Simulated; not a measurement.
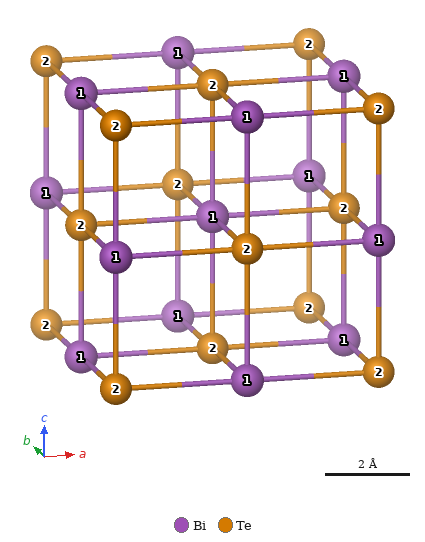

The structure as given in the input (ball-and-stick view of the cell 4 times as large as that of the calculation, set on its symmetry axes, seen slightly off an axis; atoms are numbered from 1 in the order of the input). Near neighbours in the crystal (not all of them lie inside the picture): Bi has 6 Te at 3.23 Å; Te has 6 Bi at 3.23 Å.

## Band-structure calculation of BiTe

BiTe (Fm-3m, 2 atoms in the cell), computed with DFT r2SCAN, spin-orbit coupling, plane waves, PAW.

It belongs to a series of runs on one base structure; here: spin-orbit coupling: bands, spin texture, Fermi surface. Figures and captions count atoms from 1; the log counts them from 0 in places.

Input file
```yaml
crystal:
  lattice:
    - [0.0, 3.2349999084, 3.2349999084]
    - [3.2349999084, 0.0, 3.2349999084]
    - [3.2349999084, 3.2349999084, 0.0]
  atoms:
    - { symbol: Bi, position: [0.5, 0.5, 0.5] }
    - { symbol: Te, position: [0.0, 0.0, 0.0] }
basis:
  ecutwfc: 500
  ecutrho_ratio: 4
kpoints:
  mp_grid: { grid: [8, 8, 8] }
  band_path:
    path:
      - [[0.0, 0.0, 0.0], [0.5, 0.0, 0.5], [0.625, 0.25, 0.625]]
      - [[0.375, 0.375, 0.75], [0.0, 0.0, 0.0], [0.5, 0.5, 0.5], [0.5, 0.25, 0.75], [0.5, 0.0, 0.5]]
    npoints: 10
hamiltonian:
  xc: r2scan
scf:
  occupations: { method: gaussian, width: 0.05 }
output:
  forces: true
  stress: true
  eigenvalues: true
  populations: true
  eigenstates:
    nscf_kmesh: { grid: [14, 14, 14] }
    de_dk: true
    e_range: [-2.5, 2.5]
  write_density: true
  write_potential: true
  elf: true
  volumetric_format: npy
magnetization:
  noncollinear: true
  spin_orbit: true
```

Run as:
```bash
dft run input.yaml --threads 4 --pin off --max-ram 9216MiB --backend cpu --events-out ev --progress --plain --runs-dir out
```

Output
```
Engine: dft, x86_64-unknown-linux-gnu
Pseudopotentials: kind: paw_fr
Pseudopotential: Bi, paw_fr, valence charge 15, recommended cutoff 500 eV (meta_gga), Bi.paw#standard-fr
Pseudopotential: Te, paw_fr, valence charge 16, recommended cutoff 500 eV (meta_gga), Te.paw#standard-fr
Functional definition: r2SCAN
  parameter k0 = 0.174
  parameter k1 = 0.065
  parameter a1 = 4.9479
  exchange = r2scan_x(k0 = k0, k1 = k1, a1 = a1)
  correlation = r2scan_c
non-collinear run that drives no moment, with spin-orbit: no starting moment large enough to seed its density (crystal.atoms[].spin), no starting occupations that ask for one, no magnetisation constraint and no magnetic field, so the semilocal B_xc is pinned to zero
Crystal: 2 atoms, lattice volume = 67.710 Å³
Basis set: ecut = 500 eV, 1759 PW (Γ), exchange–correlation on 144×144×144 points (64 copies of the dense FFT grid, shifted against one another)
Bands: 40, of which v1, the nominal top of the filled ones, is band 31 counted from 1 (30 counted from 0)
Symmetry: 48 space group operations + 48 with time reversal
Magnetic group: BNS 225.117 (UNI 1619), of the structure as read, at distance tolerance 4.1e-5 Å
k-points: 29 of 512
Projection manifold: j_resolved (fully-relativistic pseudo-atomic orbitals)
Non-local potential: Bi, projectors of the file, l = 0: 2, l = 1: 4, l = 2: 4, l = 3: 4
Non-local potential: Te, projectors of the file, l = 0: 2, l = 1: 4, l = 2: 4, l = 3: 4
PAW form: soft (Blöchl's): semilocal exchange-correlation on the pseudo side does not see the compensation charge
PAW frozen core: Bi, regenerated for the run's functional (the file was generated under x = pbe(κ = 0.804, μ = 0.2195149727645171), c = pbe(β = 0.06672455060314922))
PAW frozen core: Te, regenerated for the run's functional (the file was generated under x = pbe(κ = 0.804, μ = 0.2195149727645171), c = pbe(β = 0.06672455060314922))
PAW one-centre angular grid: Bi, 590 points (default); XC on 285 of its mesh's 2899 points in the sphere
PAW one-centre angular grid: Te, 590 points (default); XC on 224 Gauss nodes
Initial density: superposition of atomic densities (chi_scale 0.1, normalization cell, long waves kept (reshape's long-wave potential 0.00 eV rms))
Initial wavefunctions: pseudopotential atomic-orbital guess
Functional: x = r2scan, c = r2scan; τ floored in thin density (d = 2e-4 eV/Å³)
iter 1 solved again at ethr=2.33e-4 eV; its pass at ethr=3.10e-3 eV (dr2=7.21e-2 eV) is discarded
SCF iter   1: F=—  HF=-19360.983706 eV  |F-HF|=—  |Δ(HF+E_count)|=         —  Δρ=1.03e-2  dr2=7.21e-2  dr2_τ=1.50e-4  dr2_m=0.00e0 (ungated)  ethr=2.33e-4  |M|=0.00e0 ∫|m|=0.00e0 μB  |m|>n=0.0e0 m-floor=0.0e0 τ_xc=0.0e0  β_m=0.30  ⟨swp⟩=1.6  Hψ=4089  notcnv=0
preconditioner: auto → none  [insulator: Δε(μ)=0.057 eV  Ē_g=10.054 eV  σ=0.050 eV  W_gap=0.52  n_scr=14 (ndim 8)  ℏωp=15.0 eV  f_vac=0.001  D(μ)=1.45/eV (n_scr^D=14)  ε∞_Penn≈3.2]
SCF iter   2: F=—  HF=-19361.011019 eV  |F-HF|=—  |Δ(HF+E_count)|=   2.73e-2  Δρ=7.17e-3  dr2=3.27e-2  dr2_τ=1.19e-4  dr2_m=0.00e0 (ungated)  ethr=2.33e-4  |M|=0.00e0 ∫|m|=0.00e0 μB  |m|>n=0.0e0 m-floor=0.0e0 τ_xc=0.0e0  β_m=0.60  ⟨swp⟩=2.1  Hψ=749  notcnv=0
preconditioner: auto → Kerker (q_TF=auto, 2.395 Å⁻¹)  [metal: Δε(μ)=0.049 eV  Ē_g=10.046 eV  σ=0.050 eV  W_gap=0.47  n_scr=14 (ndim 8)  ℏωp=15.0 eV  f_vac=0.003  D(μ)=1.45/eV (n_scr^D=14)]
spin=Noncollinear: Kerker preconditioning applied to the charge; magnetization (m_x, m_y, m_z) channels mix plain (no charge-response kernel on spin).
SCF iter   3: F=—  HF=-19361.025811 eV  |F-HF|=—  |Δ(HF+E_count)|=   1.48e-2  Δρ=1.47e-3  dr2=1.67e-3  dr2_τ=5.16e-6  dr2_m=0.00e0 (ungated)  ethr=1.05e-4  |M|=0.00e0 ∫|m|=0.00e0 μB  |m|>n=0.0e0 m-floor=0.0e0 τ_xc=0.0e0  β_m=0.80  ⟨swp⟩=2.2  Hψ=875  notcnv=0
SCF iter   4: F=—  HF=-19361.026080 eV  |F-HF|=—  |Δ(HF+E_count)|=   2.69e-4  Δρ=3.61e-4  dr2=1.22e-4  dr2_τ=2.76e-7  dr2_m=0.00e0 (ungated)  ethr=5.39e-6  |M|=0.00e0 ∫|m|=0.00e0 μB  |m|>n=0.0e0 m-floor=0.0e0 τ_xc=0.0e0  β_m=0.76  ⟨swp⟩=2.2  Hψ=705  notcnv=0
SCF iter   5: F=—  HF=-19361.026127 eV  |F-HF|=—  |Δ(HF+E_count)|=   4.66e-5  Δρ=7.87e-5  dr2=6.01e-6  dr2_τ=3.60e-8  dr2_m=0.00e0 (ungated)  ethr=3.94e-7  |M|=0.00e0 ∫|m|=0.00e0 μB  |m|>n=0.0e0 m-floor=0.0e0 τ_xc=0.0e0  β_m=0.88  ⟨swp⟩=2.9  Hψ=964  notcnv=0
SCF iter   6: F=—  HF=-19361.026138 eV  |F-HF|=—  |Δ(HF+E_count)|=   1.19e-5  Δρ=2.65e-5  dr2=7.01e-7  dr2_τ=1.41e-9  dr2_m=0.00e0 (ungated)  ethr=1.94e-8  |M|=0.00e0 ∫|m|=0.00e0 μB  |m|>n=0.0e0 m-floor=0.0e0 τ_xc=0.0e0  β_m=0.94  ⟨swp⟩=2.0  Hψ=744  notcnv=0
SCF iter   7: F=—  HF=-19361.026121 eV  |F-HF|=—  |Δ(HF+E_count)|=   1.76e-5  Δρ=7.30e-6  dr2=4.52e-8  dr2_τ=1.64e-10  dr2_m=0.00e0 (ungated)  ethr=2.26e-9  |M|=0.00e0 ∫|m|=0.00e0 μB  |m|>n=0.0e0 m-floor=0.0e0 τ_xc=0.0e0  β_m=0.97  ⟨swp⟩=2.0  Hψ=745  notcnv=0
SCF iter   8: F=—  HF=-19361.026121 eV  |F-HF|=—  |Δ(HF+E_count)|=   3.51e-8  Δρ=1.44e-6  dr2=8.38e-10  dr2_τ=1.09e-11  dr2_m=0.00e0 (ungated)  ethr=1.46e-10  |M|=0.00e0 ∫|m|=0.00e0 μB  |m|>n=0.0e0 m-floor=0.0e0 τ_xc=0.0e0  β_m=0.99  ⟨swp⟩=2.7  Hψ=1058  notcnv=0
SCF iter   9: F=—  HF=-19361.026121 eV  |F-HF|=—  |Δ(HF+E_count)|=   1.47e-9  Δρ=3.03e-7  dr2=4.14e-11  dr2_τ=3.42e-13  dr2_m=0.00e0 (ungated)  ethr=2.70e-12  |M|=0.00e0 ∫|m|=0.00e0 μB  |m|>n=0.0e0 m-floor=0.0e0 τ_xc=0.0e0  β_m=0.99  ⟨swp⟩=2.1  Hψ=918  notcnv=0
SCF iter  10: F=-19361.026121 eV  HF=-19361.026121 eV  |F-HF|=0.00e0  |Δ(HF+E_count)|=  7.64e-11  Δρ=8.47e-8  dr2=5.07e-12  dr2_τ=4.46e-14  dr2_m=0.00e0 (ungated)  ethr=1.00e-12  |M|=0.00e0 ∫|m|=0.00e0 μB  |m|>n=0.0e0 m-floor=0.0e0 τ_xc=0.0e0  ⟨swp⟩=7.1  Hψ=2667  notcnv=0
SCF 1 converged in 10 iterations: F = -19361.026121 eV  dr2 = 5.07e-12
  greatest PAW one-centre occupation: 0.997 electrons in one spin orbital (limit 2), on the Te atom at site 1 (counted from 0), in its partial waves of l = 2
```

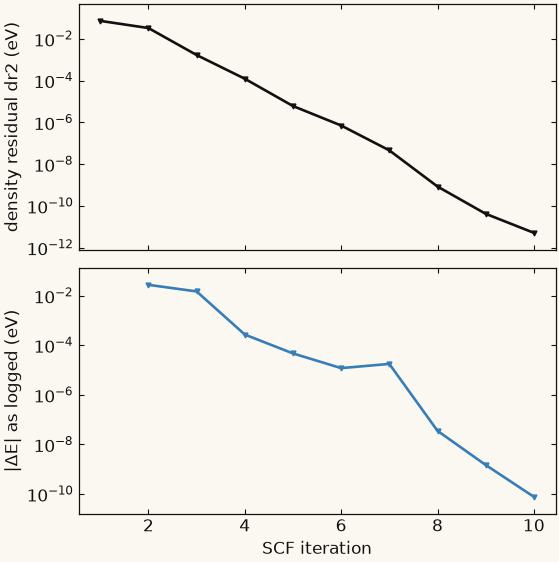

Convergence of the self-consistent field: density residual dr2 and size of the energy change against the SCF iteration. The residual falls at every step.

```
NSCF: frozen V_eff on 62 k-points
NSCF: frozen V_eff on 104 k-points
SCF converged after 10 iterations
Magnetization: |M| = 0.0000 μB,  M = (+0.0000, +0.0000, +0.0000) μB
Absolute magnetization: 0.0000 μB (∫|m|)
  site 0: m = (+0.0000, +0.0000, +0.0000) μB, |m| = 0.0000 μB  (R = 1.33 Å)
  site 1: m = (+0.0000, +0.0000, +0.0000) μB, |m| = 0.0000 μB  (R = 1.33 Å)
Free energy (F): -19361.026121 eV
Harris-Foulkes:  -19361.026121 eV  (|F-HF|=0.00e0)
Internal energy: -19361.024301 eV  (E = F + TS)
E sigma→0 (E₀):  -19361.025211 eV
Entropy (-TS):   -0.001820 eV (-0.910 meV/atom)
Fermi energy:    9.594661 eV
--- Per-component energies (eV) ---
  E_band       = -383.287946
  E_kinetic    = 483.015560
  E_local      = -2768.886511  (includes V_loc(G=0)·N_el)
  E_nonlocal   = 252.814411
  E_hartree    = 1294.742238
  E_xc         = -256.689137
  E_vxc        = -268.957194  (∫ρ·V_xc dr)
  E_paw        = -15331.012019  (= ΣΔE_a)
  E_vpaw       = -688.565507  (= ΣTr[D̂ρ^β])
  E_aug_tail   = -0.000255  (compensation charges beyond the density's cutoff)
  E_vtau       = 17.807151  (kinetic-family band-sum trace: ∫τ·v_τ [+ j·A + Jᵃ·Aᵃ] dr)
  E_ewald      = -3036.155812
  E_core_change = 1.147224  (= ΣΔE_core)
  E_smearing   = -0.001820  (= −TS)
  E_closure    = 0.000000  (closes the sum)
  Σ components = -19361.026121   (vs F -19361.026121, Δ=0.00e0)
--- Forces (eV/Å), atoms counted from 1 ---
  atom   1  Bi     0.00000000     0.00000000     0.00000000
  atom   2  Te     0.00000000    -0.00000000    -0.00000000
  max |Σ_I F_I| component: 1.38e-28 eV/Å
--- Stress (GPa, compression-positive) ---
        1.300453      -0.000000       0.000000
       -0.000000       1.300453      -0.000000
        0.000000       0.000000       1.300453
  P = ⅓ Tr σ = 1.3005 GPa (13.005 kbar)
--- Band table (eV; the first three rows and the last of 29) ---
  k-point 0: bands = ["-29.2447", "-29.2447", "-29.2447", "-29.2447", "-27.7801", "-27.7801", "-27.7801", "-27.7801", "-27.7777", "-27.7777", "-15.7332", "-15.7332", "-15.7332", "-15.7332", "-12.7336", "-12.7336", "-12.7336", "-12.7336", "-12.7309", "-12.7309", "-4.3036", "-4.3036", "1.5766", "1.5766", "6.0414", "6.0414", "7.3658", "7.3658", "7.3658", "7.3658", "10.4302", "10.4302", "12.7074", "12.7074", "12.7074", "12.7074", "14.7753", "14.7753", "14.7753", "14.7753"]
  k-point 1: bands = ["-29.2446", "-29.2446", "-29.2446", "-29.2446", "-27.7801", "-27.7801", "-27.7800", "-27.7800", "-27.7776", "-27.7776", "-15.7333", "-15.7333", "-15.7328", "-15.7328", "-12.7345", "-12.7345", "-12.7332", "-12.7332", "-12.7301", "-12.7301", "-4.1565", "-4.1565", "1.1780", "1.1780", "6.1681", "6.1681", "7.4077", "7.4077", "7.4929", "7.4929", "10.0260", "10.0260", "12.0180", "12.0180", "12.0879", "12.0879", "14.6449", "14.6449", "15.0754", "15.0754"]
  k-point 2: bands = ["-29.2446", "-29.2446", "-29.2444", "-29.2444", "-27.7801", "-27.7801", "-27.7798", "-27.7798", "-27.7774", "-27.7774", "-15.7338", "-15.7338", "-15.7321", "-15.7321", "-12.7368", "-12.7368", "-12.7321", "-12.7321", "-12.7281", "-12.7281", "-3.7215", "-3.7215", "0.2238", "0.2238", "6.4620", "6.4620", "7.5432", "7.5432", "7.7758", "7.7758", "9.1728", "9.1728", "10.8802", "10.8802", "11.0027", "11.0027", "14.9491", "14.9491", "15.9246", "15.9246"]
  k-point 28: bands = ["-29.2443", "-29.2443", "-29.2443", "-29.2443", "-27.7799", "-27.7799", "-27.7797", "-27.7797", "-27.7771", "-27.7771", "-15.7328", "-15.7328", "-15.7318", "-15.7318", "-12.7400", "-12.7400", "-12.7326", "-12.7326", "-12.7231", "-12.7231", "-1.8996", "-1.8996", "-1.3891", "-1.3891", "4.2935", "4.2935", "4.5513", "4.5513", "8.0478", "8.0478", "9.3240", "9.3240", "13.7545", "13.7545", "14.0289", "14.0289", "15.0325", "15.0325", "15.5518", "15.5518"]
--- Löwdin populations: 2 sites ---
  site symbol       q [e]
     0     Bi     14.8176
     1     Te     16.1154
  spilling = 0.002163 (of n_electrons = 31.000000)
--- Fermi surface from the table of eigenstates, both spin states counted (twice the sheets' area in a run without spin) ---
  How far the three rows differ hints at the mesh's error and does not bound it.
  reading                E - E_F (eV)   area (Å⁻²)  resistivity times mean free path along x, y, z (Ω·m²), under one mean free path over the surface
  by tetrahedra                0.0438       24.300  1.2581e-15  1.2581e-15  1.2581e-15
  by the states' slopes  not read: the table lacks a row of a band that the level cuts (widen output.eigenstates.e_range, raise output.eigenstates.top_band)
  on every second point        0.0927       27.379  1.1166e-15  1.1166e-15  1.1166e-15
```

File populations.tsv
```
# site	symbol	l	j	q
# orbitals = lowdin
# n_electrons = 31.000000
# spilling = 0.002163
0	Bi	0_6S	0.5	1.955926
0	Bi	1_6P	0.5	1.379605
0	Bi	1_6P	1.5	1.483394
0	Bi	2_5D	1.5	3.999548
0	Bi	2_5D	2.5	5.999089
1	Te	0_5S	0.5	1.870646
1	Te	1_5P	0.5	1.499735
1	Te	1_5P	1.5	2.746151
1	Te	2_4D	1.5	3.999442
1	Te	2_4D	2.5	5.999415
```

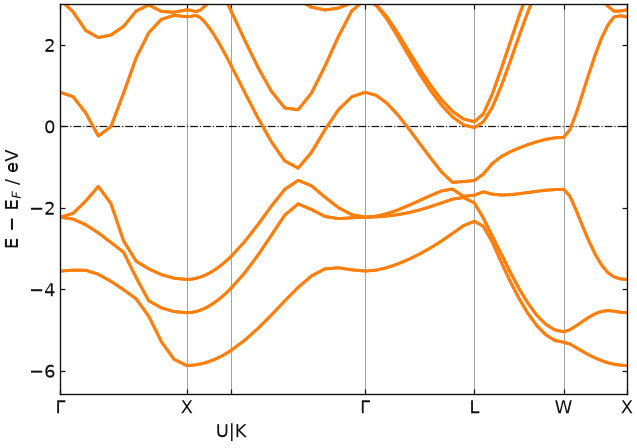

Band structure along Γ–X–U|K–Γ–L–W–X, with energies from the Fermi level. Bands cross the Fermi level: a metal at this level of theory.

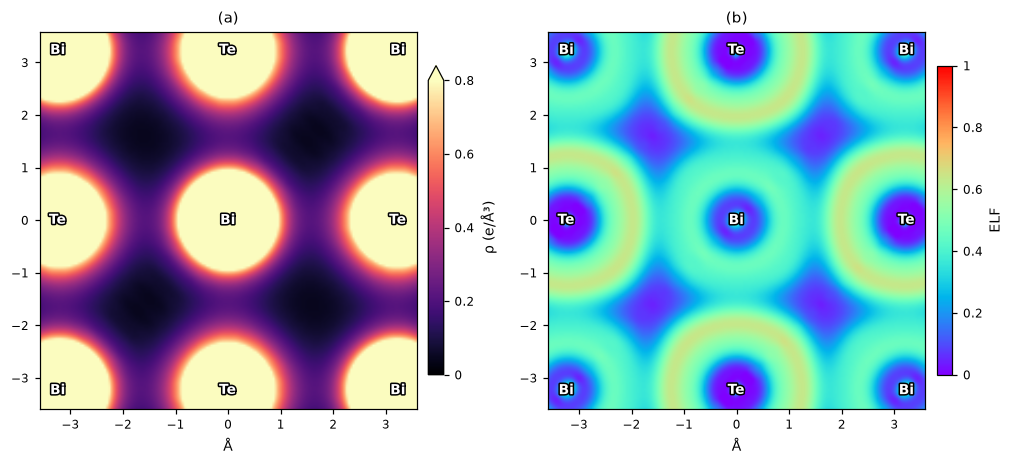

(a) valence electron density; (b) electron localisation function on the (001) plane of the conventional cell. The section cuts through Bi and Te sites. Bi–Te (3.23 Å): ρ is about 0.21 e/Å³ halfway; the ELF peaks at about 0.65 in the valence shell of Te, 1.3 Å from its nucleus, and drops to about 0.35 between the two atoms. Away from the nuclei the density in this plane falls to 0.04 e/Å³ at its lowest. The strong features right at Bi lie inside the PAW spheres (semicore, d or f shells) and say nothing about bonding. In a PAW calculation such maps are meaningful between the atoms, not at the nuclei.

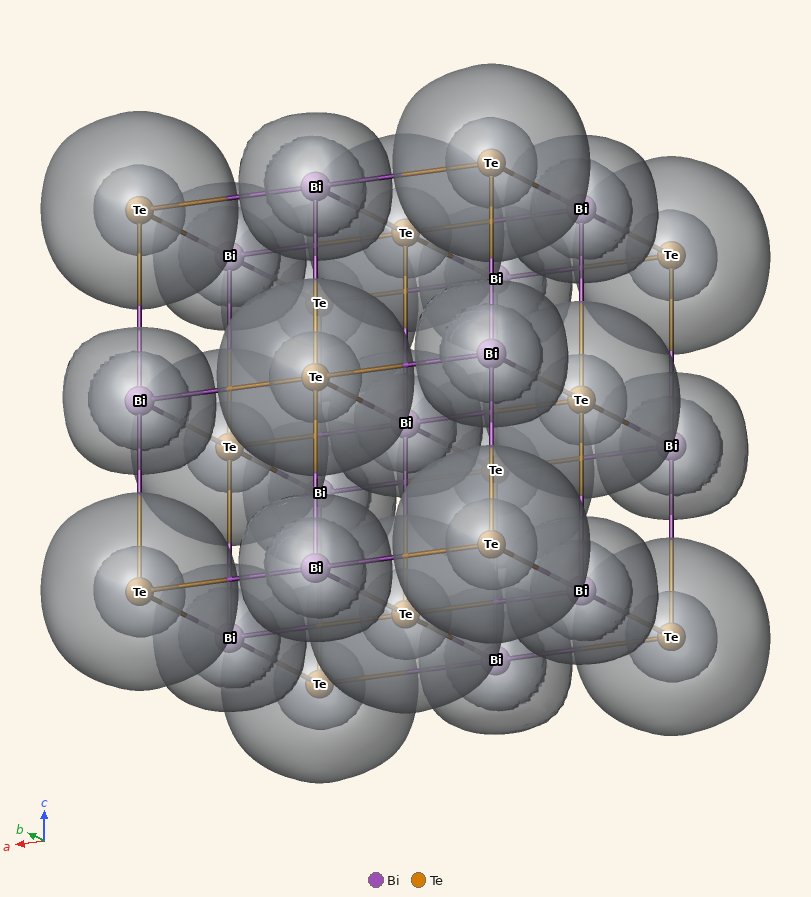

Isosurface of the electron localisation function at 0.4 (grey), seen at an oblique angle. Core shells and regions of very low density are left out. Sticks mark near contacts. The outline is the cell set on symmetry axes. Profiles from the grid: Bi–Te (3.23 Å): the ELF peaks at about 0.65 in the valence shell of Te, 1.3 Å from its nucleus, and drops to about 0.35 between the two atoms.

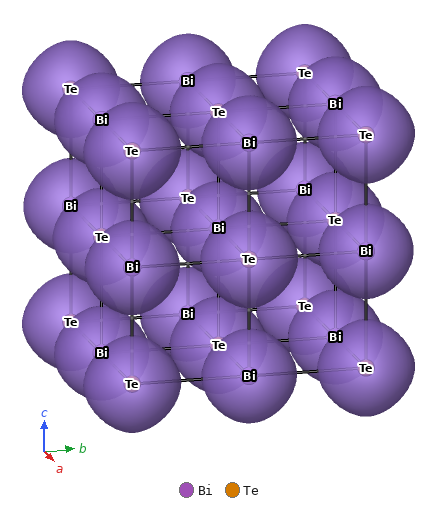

Isosurface of the valence charge density (pseudo) at 0.3 e/Å³ (purple), seen slightly off an axis. Sticks mark near contacts. The outline is the cell set on symmetry axes. At this value the density breaks into separate islands; it holds about 80 % of the electrons treated as valence (semicore included). It is pinched off along the Bi–Te (3.23 Å) contacts. On the grid the lowest density along these lines, outside the cores, is 0.21 e/Å³ (Bi–Te, 3.23 Å).

Results in brief

```json
{"quantity": "outcome", "value": "converged"}
{"quantity": "space group (tolerance 0.01 Å)", "value": "Fm-3m (225)"}
{"quantity": "electrons treated", "value": "31"}
{"quantity": "free energy", "value": "−19361.0261 eV"}
{"quantity": "Fermi energy", "value": "9.595 eV"}
{"quantity": "gap on the k-point mesh", "value": "none (metallic)"}
{"quantity": "net moment of the cell", "value": "0.00 μB"}
{"quantity": "integrated absolute moment", "value": "0.00 μB"}
{"quantity": "pressure", "value": "1.30 GPa"}
{"quantity": "largest force (length of the vector)", "value": "under 0.001 eV/Å"}
{"quantity": "hardware", "value": "4 threads of Intel Xeon @ 2.50GHz (Skylake/Cascade Lake), 32 GiB of memory available, shared host"}
{"quantity": "wall time", "value": "39 s (CPU time 2.5 min)"}
{"quantity": "peak memory", "value": "1 GiB"}
```
